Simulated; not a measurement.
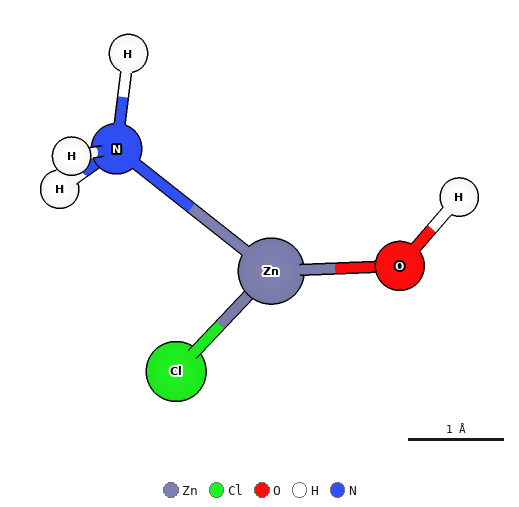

*The input geometry (ball-and-stick view, seen at a tilt). Sticks mark near contacts.*

Bond lengths as drawn: Cl–Zn 2.15 Å, H–N 1.03 to 1.04 Å, H–O 0.97 Å, N–Zn 2.09 Å and O–Zn 1.78 Å.

# Molecular dynamics, with input and output: ZnNH$_{4}$ClO (part 1 of 3)

System: ZnNH$_{4}$ClO.
Method: RKS LDA/def2-SVP.

It belongs to a series of runs on one base structure; here: dynamics from the highest image of the converged band.

**Input file**
```yaml
crystal:
  periodic: [false, false, false]
  atoms:
    - { symbol: Zn, position_ang: [-0.128265, -0.155947, 0.200742] }
    - { symbol: Cl, position_ang: [0.667413, -0.164824, 2.196946] }
    - { symbol: O, position_ang: [0.144967, 0.164742, -1.52507] }
    - { symbol: H, position_ang: [0.117457, -0.63833, -2.074528] }
    - { symbol: "N", position_ang: [-2.084951, -0.402904, 0.903509] }
    - { symbol: H, position_ang: [-2.586913, -1.271864, 0.668896] }
    - { symbol: H, position_ang: [-2.718839, 0.388303, 0.715441] }
    - { symbol: H, position_ang: [-1.839272, -0.411576, 1.911565] }
basis:
  gaussian: { orbitals: def2-SVP }
hamiltonian:
  xc: lda
md:
  timestep: 0.5
  n_steps: 200
  ensemble: nve
  temperature: 100.0
  initial_velocities: maxwell_boltzmann
  seed: 5807
```

Run on 2 threads of Arm Neoverse V1, 24 GiB of memory available, shared host.

Launched with:
```bash
dft run input.yaml --threads 2 --pin off --max-ram 3072MiB --backend cpu --events-out ev --progress --plain --runs-dir out
```

**What the program printed**
```
Engine: dft, aarch64-unknown-linux-gnu
Functional definition: SPW92
  exchange = slater_x
  correlation = pw_c
1100 factors; their error is unknown
mean field evaluation 1: about -64371.7259 eV, gradient 9.3e1 eV
mean field evaluation 2: about -64243.8542 eV, gradient 2.1e2 eV
mean field evaluation 4: about -64386.0872 eV, gradient 1.2e1 eV
mean field evaluation 8: about -64386.4237 eV, gradient 8.9e-2 eV
mean field evaluation 16: about -64386.3698 eV, gradient 3.3e-5 eV
mean field -64386.36975590 eV, -2366.1554458804 hartree, gradient 3.3e-5 eV, S^2 0.000000; 0 other end points of the search recorded, 0 dependent functions left out
the calculation of the forces begins
reference -64386.36979921 eV, -2366.1554474722 hartree; 33, 33 occupied and 64, 64 virtual orbitals, 1100 factors
md step     0: t =     0.00 fs  T =   100.0 K  F+E_penalty+E_count = -64386.36975590 eV  E_kin = 0.077556 eV  conserved = -64386.29219990 eV  (27 SCF iters)
these checks for a lower state are left out or cut short: starts, cluster_reference, orbital_swaps, neighbouring_geometries, increment
1100 factors; their error is unknown
mean field -64386.36517438 eV, -2366.1552775125 hartree, gradient 1.9e-5 eV, S^2 0.000000; 0 other end points of the search recorded, 0 dependent functions left out
the calculation of the forces begins
reference -64386.36521771 eV, -2366.1552791048 hartree; 33, 33 occupied and 64, 64 virtual orbitals, 1100 factors
md step     1: t =     0.50 fs  T =    94.2 K  F+E_penalty+E_count = -64386.36517438 eV  E_kin = 0.073050 eV  conserved = -64386.29212481 eV  (29 SCF iters)
[... from here on the SCF iterations and repeated set-up lines of each step are left out, up to the last step ...]
md step     2: t =     1.00 fs  T =    78.9 K  F+E_penalty+E_count = -64386.35298863 eV  E_kin = 0.061157 eV  conserved = -64386.29183119 eV  (29 SCF iters)
md step     3: t =     1.50 fs  T =    59.9 K  F+E_penalty+E_count = -64386.33789581 eV  E_kin = 0.046463 eV  conserved = -64386.29143284 eV  (29 SCF iters)
md step     4: t =     2.00 fs  T =    45.1 K  F+E_penalty+E_count = -64386.32610655 eV  E_kin = 0.034981 eV  conserved = -64386.29112582 eV  (29 SCF iters)
md step     5: t =     2.50 fs  T =    40.3 K  F+E_penalty+E_count = -64386.32235386 eV  E_kin = 0.031277 eV  conserved = -64386.29107715 eV  (29 SCF iters)
md step     6: t =     3.00 fs  T =    46.5 K  F+E_penalty+E_count = -64386.32739297 eV  E_kin = 0.036085 eV  conserved = -64386.29130796 eV  (28 SCF iters)
md step     7: t =     3.50 fs  T =    59.3 K  F+E_penalty+E_count = -64386.33768253 eV  E_kin = 0.046003 eV  conserved = -64386.29167907 eV  (30 SCF iters)
md step     8: t =     4.00 fs  T =    71.5 K  F+E_penalty+E_count = -64386.34745769 eV  E_kin = 0.055465 eV  conserved = -64386.29199261 eV  (30 SCF iters)
md step     9: t =     4.50 fs  T =    76.9 K  F+E_penalty+E_count = -64386.35173200 eV  E_kin = 0.059619 eV  conserved = -64386.29211260 eV  (29 SCF iters)
md step    10: t =     5.00 fs  T =    72.8 K  F+E_penalty+E_count = -64386.34843790 eV  E_kin = 0.056422 eV  conserved = -64386.29201560 eV  (30 SCF iters)
md step    11: t =     5.50 fs  T =    60.7 K  F+E_penalty+E_count = -64386.33888186 eV  E_kin = 0.047113 eV  conserved = -64386.29176849 eV  (29 SCF iters)
md step    12: t =     6.00 fs  T =    45.5 K  F+E_penalty+E_count = -64386.32677539 eV  E_kin = 0.035297 eV  conserved = -64386.29147838 eV  (29 SCF iters)
md step    13: t =     6.50 fs  T =    32.7 K  F+E_penalty+E_count = -64386.31658358 eV  E_kin = 0.025336 eV  conserved = -64386.29124782 eV  (30 SCF iters)
md step    14: t =     7.00 fs  T =    26.8 K  F+E_penalty+E_count = -64386.31190249 eV  E_kin = 0.020757 eV  conserved = -64386.29114505 eV  (30 SCF iters)
md step    15: t =     7.50 fs  T =    29.9 K  F+E_penalty+E_count = -64386.31435481 eV  E_kin = 0.023163 eV  conserved = -64386.29119150 eV  (30 SCF iters)
md step    16: t =     8.00 fs  T =    41.1 K  F+E_penalty+E_count = -64386.32322355 eV  E_kin = 0.031858 eV  conserved = -64386.29136530 eV  (30 SCF iters)
md step    17: t =     8.50 fs  T =    57.0 K  F+E_penalty+E_count = -64386.33578525 eV  E_kin = 0.044170 eV  conserved = -64386.29161476 eV  (30 SCF iters)
md step    18: t =     9.00 fs  T =    72.6 K  F+E_penalty+E_count = -64386.34814179 eV  E_kin = 0.056270 eV  conserved = -64386.29187165 eV  (27 SCF iters)
md step    19: t =     9.50 fs  T =    82.9 K  F+E_penalty+E_count = -64386.35633320 eV  E_kin = 0.064273 eV  conserved = -64386.29205972 eV  (28 SCF iters)
md step    20: t =    10.00 fs  T =    84.4 K  F+E_penalty+E_count = -64386.35756686 eV  E_kin = 0.065461 eV  conserved = -64386.29210552 eV  (28 SCF iters)
md step    21: t =    10.50 fs  T =    76.6 K  F+E_penalty+E_count = -64386.35135064 eV  E_kin = 0.059386 eV  conserved = -64386.29196508 eV  (28 SCF iters)
md step    22: t =    11.00 fs  T =    62.4 K  F+E_penalty+E_count = -64386.34009793 eV  E_kin = 0.048432 eV  conserved = -64386.29166590 eV  (29 SCF iters)
md step    23: t =    11.50 fs  T =    48.0 K  F+E_penalty+E_count = -64386.32859591 eV  E_kin = 0.037264 eV  conserved = -64386.29133183 eV  (28 SCF iters)
md step    24: t =    12.00 fs  T =    39.9 K  F+E_penalty+E_count = -64386.32204649 eV  E_kin = 0.030907 eV  conserved = -64386.29113992 eV  (28 SCF iters)
md step    25: t =    12.50 fs  T =    41.5 K  F+E_penalty+E_count = -64386.32338951 eV  E_kin = 0.032182 eV  conserved = -64386.29120798 eV  (29 SCF iters)
md step    26: t =    13.00 fs  T =    51.7 K  F+E_penalty+E_count = -64386.33156868 eV  E_kin = 0.040069 eV  conserved = -64386.29149956 eV  (28 SCF iters)
md step    27: t =    13.50 fs  T =    64.8 K  F+E_penalty+E_count = -64386.34209214 eV  E_kin = 0.050248 eV  conserved = -64386.29184431 eV  (28 SCF iters)
md step    28: t =    14.00 fs  T =    74.2 K  F+E_penalty+E_count = -64386.34958084 eV  E_kin = 0.057521 eV  conserved = -64386.29205938 eV  (29 SCF iters)
md step    29: t =    14.50 fs  T =    75.4 K  F+E_penalty+E_count = -64386.35054755 eV  E_kin = 0.058488 eV  conserved = -64386.29206004 eV  (29 SCF iters)
md step    30: t =    15.00 fs  T =    68.2 K  F+E_penalty+E_count = -64386.34475680 eV  E_kin = 0.052875 eV  conserved = -64386.29188190 eV  (29 SCF iters)
md step    31: t =    15.50 fs  T =    55.6 K  F+E_penalty+E_count = -64386.33477246 eV  E_kin = 0.043144 eV  conserved = -64386.29162872 eV  (29 SCF iters)
md step    32: t =    16.00 fs  T =    42.6 K  F+E_penalty+E_count = -64386.32441625 eV  E_kin = 0.033011 eV  conserved = -64386.29140488 eV  (29 SCF iters)
md step    33: t =    16.50 fs  T =    33.4 K  F+E_penalty+E_count = -64386.31715195 eV  E_kin = 0.025878 eV  conserved = -64386.29127357 eV  (29 SCF iters)
md step    34: t =    17.00 fs  T =    30.7 K  F+E_penalty+E_count = -64386.31505784 eV  E_kin = 0.023807 eV  conserved = -64386.29125088 eV  (30 SCF iters)
md step    35: t =    17.50 fs  T =    35.1 K  F+E_penalty+E_count = -64386.31851939 eV  E_kin = 0.027197 eV  conserved = -64386.29132230 eV  (30 SCF iters)
md step    36: t =    18.00 fs  T =    45.1 K  F+E_penalty+E_count = -64386.32642143 eV  E_kin = 0.034960 eV  conserved = -64386.29146185 eV  (29 SCF iters)
md step    37: t =    18.50 fs  T =    57.9 K  F+E_penalty+E_count = -64386.33656046 eV  E_kin = 0.044920 eV  conserved = -64386.29164015 eV  (28 SCF iters)
md step    38: t =    19.00 fs  T =    70.0 K  F+E_penalty+E_count = -64386.34614398 eV  E_kin = 0.054324 eV  conserved = -64386.29182026 eV  (28 SCF iters)
md step    39: t =    19.50 fs  T =    78.0 K  F+E_penalty+E_count = -64386.35241549 eV  E_kin = 0.060464 eV  conserved = -64386.29195157 eV  (28 SCF iters)
md step    40: t =    20.00 fs  T =    79.3 K  F+E_penalty+E_count = -64386.35346820 eV  E_kin = 0.061492 eV  conserved = -64386.29197587 eV  (29 SCF iters)
md step    41: t =    20.50 fs  T =    73.8 K  F+E_penalty+E_count = -64386.34912002 eV  E_kin = 0.057263 eV  conserved = -64386.29185668 eV  (29 SCF iters)
md step    42: t =    21.00 fs  T =    64.2 K  F+E_penalty+E_count = -64386.34139859 eV  E_kin = 0.049777 eV  conserved = -64386.29162158 eV  (29 SCF iters)
md step    43: t =    21.50 fs  T =    55.0 K  F+E_penalty+E_count = -64386.33403646 eV  E_kin = 0.042658 eV  conserved = -64386.29137811 eV  (29 SCF iters)
md step    44: t =    22.00 fs  T =    51.0 K  F+E_penalty+E_count = -64386.33079854 eV  E_kin = 0.039534 eV  conserved = -64386.29126472 eV  (29 SCF iters)
md step    45: t =    22.50 fs  T =    54.2 K  F+E_penalty+E_count = -64386.33341380 eV  E_kin = 0.042061 eV  conserved = -64386.29135253 eV  (29 SCF iters)
md step    46: t =    23.00 fs  T =    63.1 K  F+E_penalty+E_count = -64386.34053568 eV  E_kin = 0.048951 eV  conserved = -64386.29158505 eV  (29 SCF iters)
md step    47: t =    23.50 fs  T =    73.2 K  F+E_penalty+E_count = -64386.34857852 eV  E_kin = 0.056756 eV  conserved = -64386.29182211 eV  (29 SCF iters)
md step    48: t =    24.00 fs  T =    79.8 K  F+E_penalty+E_count = -64386.35380482 eV  E_kin = 0.061861 eV  conserved = -64386.29194370 eV  (29 SCF iters)
md step    49: t =    24.50 fs  T =    80.3 K  F+E_penalty+E_count = -64386.35416190 eV  E_kin = 0.062245 eV  conserved = -64386.29191720 eV  (29 SCF iters)
md step    50: t =    25.00 fs  T =    74.9 K  F+E_penalty+E_count = -64386.34985554 eV  E_kin = 0.058069 eV  conserved = -64386.29178671 eV  (29 SCF iters)
md step    51: t =    25.50 fs  T =    65.9 K  F+E_penalty+E_count = -64386.34275583 eV  E_kin = 0.051134 eV  conserved = -64386.29162158 eV  (29 SCF iters)
md step    52: t =    26.00 fs  T =    56.6 K  F+E_penalty+E_count = -64386.33536429 eV  E_kin = 0.043889 eV  conserved = -64386.29147538 eV  (30 SCF iters)
md step    53: t =    26.50 fs  T =    49.8 K  F+E_penalty+E_count = -64386.32996438 eV  E_kin = 0.038589 eV  conserved = -64386.29137531 eV  (29 SCF iters)
md step    54: t =    27.00 fs  T =    47.5 K  F+E_penalty+E_count = -64386.32815094 eV  E_kin = 0.036819 eV  conserved = -64386.29133180 eV  (30 SCF iters)
md step    55: t =    27.50 fs  T =    50.6 K  F+E_penalty+E_count = -64386.33062554 eV  E_kin = 0.039275 eV  conserved = -64386.29135022 eV  (29 SCF iters)
md step    56: t =    28.00 fs  T =    58.9 K  F+E_penalty+E_count = -64386.33709657 eV  E_kin = 0.045663 eV  conserved = -64386.29143355 eV  (29 SCF iters)
md step    57: t =    28.50 fs  T =    70.5 K  F+E_penalty+E_count = -64386.34624809 eV  E_kin = 0.054673 eV  conserved = -64386.29157465 eV  (27 SCF iters)
md step    58: t =    29.00 fs  T =    82.7 K  F+E_penalty+E_count = -64386.35588708 eV  E_kin = 0.064142 eV  conserved = -64386.29174471 eV  (30 SCF iters)
md step    59: t =    29.50 fs  T =    92.2 K  F+E_penalty+E_count = -64386.36342763 eV  E_kin = 0.071539 eV  conserved = -64386.29188895 eV  (29 SCF iters)
md step    60: t =    30.00 fs  T =    96.5 K  F+E_penalty+E_count = -64386.36675513 eV  E_kin = 0.074815 eV  conserved = -64386.29193998 eV  (29 SCF iters)
md step    61: t =    30.50 fs  T =    94.6 K  F+E_penalty+E_count = -64386.36524027 eV  E_kin = 0.073387 eV  conserved = -64386.29185347 eV  (30 SCF iters)
md step    62: t =    31.00 fs  T =    88.6 K  F+E_penalty+E_count = -64386.36035710 eV  E_kin = 0.068706 eV  conserved = -64386.29165066 eV  (29 SCF iters)
md step    63: t =    31.50 fs  T =    82.3 K  F+E_penalty+E_count = -64386.35529482 eV  E_kin = 0.063864 eV  conserved = -64386.29143038 eV  (29 SCF iters)
md step    64: t =    32.00 fs  T =    80.1 K  F+E_penalty+E_count = -64386.35343499 eV  E_kin = 0.062116 eV  conserved = -64386.29131927 eV  (28 SCF iters)
md step    65: t =    32.50 fs  T =    83.9 K  F+E_penalty+E_count = -64386.35645840 eV  E_kin = 0.065074 eV  conserved = -64386.29138398 eV  (29 SCF iters)
md step    66: t =    33.00 fs  T =    92.6 K  F+E_penalty+E_count = -64386.36335981 eV  E_kin = 0.071779 eV  conserved = -64386.29158117 eV  (29 SCF iters)
md step    67: t =    33.50 fs  T =   102.2 K  F+E_penalty+E_count = -64386.37108461 eV  E_kin = 0.079290 eV  conserved = -64386.29179459 eV  (29 SCF iters)
md step    68: t =    34.00 fs  T =   108.8 K  F+E_penalty+E_count = -64386.37626348 eV  E_kin = 0.084344 eV  conserved = -64386.29191958 eV  (30 SCF iters)
md step    69: t =    34.50 fs  T =   109.5 K  F+E_penalty+E_count = -64386.37682112 eV  E_kin = 0.084902 eV  conserved = -64386.29191871 eV  (30 SCF iters)
md step    70: t =    35.00 fs  T =   104.2 K  F+E_penalty+E_count = -64386.37261287 eV  E_kin = 0.080795 eV  conserved = -64386.29181783 eV  (30 SCF iters)
md step    71: t =    35.50 fs  T =    94.7 K  F+E_penalty+E_count = -64386.36509543 eV  E_kin = 0.073426 eV  conserved = -64386.29166903 eV  (30 SCF iters)
md step    72: t =    36.00 fs  T =    83.9 K  F+E_penalty+E_count = -64386.35655008 eV  E_kin = 0.065031 eV  conserved = -64386.29151922 eV  (29 SCF iters)
md step    73: t =    36.50 fs  T =    74.7 K  F+E_penalty+E_count = -64386.34933585 eV  E_kin = 0.057936 eV  conserved = -64386.29140002 eV  (30 SCF iters)
md step    74: t =    37.00 fs  T =    69.7 K  F+E_penalty+E_count = -64386.34535202 eV  E_kin = 0.054019 eV  conserved = -64386.29133255 eV  (29 SCF iters)
md step    75: t =    37.50 fs  T =    70.1 K  F+E_penalty+E_count = -64386.34567081 eV  E_kin = 0.054339 eV  conserved = -64386.29133229 eV  (30 SCF iters)
md step    76: t =    38.00 fs  T =    75.9 K  F+E_penalty+E_count = -64386.35028404 eV  E_kin = 0.058878 eV  conserved = -64386.29140636 eV  (27 SCF iters)
md step    77: t =    38.50 fs  T =    85.7 K  F+E_penalty+E_count = -64386.35800817 eV  E_kin = 0.066464 eV  conserved = -64386.29154452 eV  (30 SCF iters)
md step    78: t =    39.00 fs  T =    96.7 K  F+E_penalty+E_count = -64386.36667665 eV  E_kin = 0.074965 eV  conserved = -64386.29171118 eV  (30 SCF iters)
md step    79: t =    39.50 fs  T =   105.6 K  F+E_penalty+E_count = -64386.37372628 eV  E_kin = 0.081879 eV  conserved = -64386.29184701 eV  (29 SCF iters)
md step    80: t =    40.00 fs  T =   109.9 K  F+E_penalty+E_count = -64386.37712805 eV  E_kin = 0.085240 eV  conserved = -64386.29188794 eV  (28 SCF iters)
md step    81: t =    40.50 fs  T =   109.0 K  F+E_penalty+E_count = -64386.37635440 eV  E_kin = 0.084554 eV  conserved = -64386.29180013 eV  (29 SCF iters)
md step    82: t =    41.00 fs  T =   104.7 K  F+E_penalty+E_count = -64386.37284919 eV  E_kin = 0.081235 eV  conserved = -64386.29161436 eV  (28 SCF iters)
md step    83: t =    41.50 fs  T =   100.7 K  F+E_penalty+E_count = -64386.36951295 eV  E_kin = 0.078086 eV  conserved = -64386.29142696 eV  (29 SCF iters)
md step    84: t =    42.00 fs  T =   100.4 K  F+E_penalty+E_count = -64386.36923020 eV  E_kin = 0.077883 eV  conserved = -64386.29134765 eV  (29 SCF iters)
md step    85: t =    42.50 fs  T =   105.5 K  F+E_penalty+E_count = -64386.37322997 eV  E_kin = 0.081807 eV  conserved = -64386.29142327 eV  (29 SCF iters)
md step    86: t =    43.00 fs  T =   114.5 K  F+E_penalty+E_count = -64386.38039156 eV  E_kin = 0.088788 eV  conserved = -64386.29160327 eV  (28 SCF iters)
md step    87: t =    43.50 fs  T =   124.0 K  F+E_penalty+E_count = -64386.38798368 eV  E_kin = 0.096201 eV  conserved = -64386.29178269 eV  (29 SCF iters)
md step    88: t =    44.00 fs  T =   130.7 K  F+E_penalty+E_count = -64386.39322280 eV  E_kin = 0.101343 eV  conserved = -64386.29187931 eV  (29 SCF iters)
md step    89: t =    44.50 fs  T =   132.4 K  F+E_penalty+E_count = -64386.39453512 eV  E_kin = 0.102660 eV  conserved = -64386.29187466 eV  (29 SCF iters)
```

Cost: the LDA/def2-SVP dynamics run behind this (8 atoms in its input) needed 3.8 min of wall time on 2 threads of Arm Neoverse V1. The machine was shared, so the time is rough. The program was a development build.
